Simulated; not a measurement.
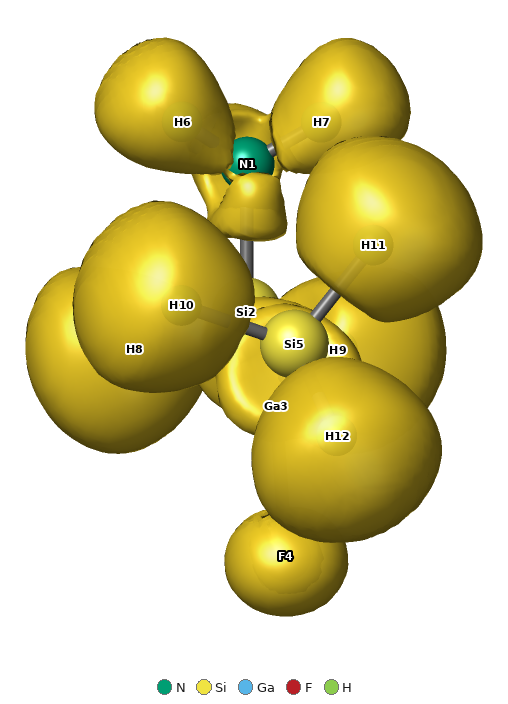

The picture shows: FGaH₇NSi₂. Isosurface of the ELF at 0.8 (yellow), seen at an oblique angle. Only the valence region is drawn (cores and ρ < 0.01 e/Å³ removed).

Theory: RKS B3LYP/def2-SVP.

```xyz
12

N    -0.7370   -0.4502    2.4042
Si   -0.6314   -1.5056    1.0194
Ga    0.1118   -0.4598   -1.0739
F     0.0577   -1.5686   -2.4706
Si    0.9309    1.7526   -1.7275
H     0.1134   -0.0889    2.8272
H    -1.4749    0.2471    2.4481
H     0.3330   -2.5991    1.3493
H    -1.9842   -2.0975    0.7905
H     2.3166    1.9480   -1.1944
H     0.0765    2.8271   -1.1306
H     0.9645    1.9396   -3.2077
```

### Describe the localisation domains.

The ELF exceeds this value in two regions between bonded Ga–Si atoms (shared pairs), five regions around hydrogen nuclei, one region wrapped around F (its valence shell) and one joined region spread over several atoms (H, N), in which their bonds and any lone pairs are merged.

Values along some short contacts:
Si–N (1.74 Å): the ELF peaks at about 0.90 between the atoms; a shared but strongly polarised pair. Ga–F (1.78 Å): the ELF peaks at about 0.80 in the valence shell of F, 0.5 Å from its nucleus, and is about 0.15 at the midpoint.

Run time: the B3LYP/def2-SVP relaxation behind this (12 atoms in its input) took 3.2 min of wall time on 2 threads of Arm Neoverse V2, with a peak memory of 0.36 GiB. Launch command: `dft run input.yaml --threads 2 --pin off --max-ram 3072MiB --backend cpu --events-out ev --progress --plain --runs-dir out`. The host was shared, and the program was a development build.
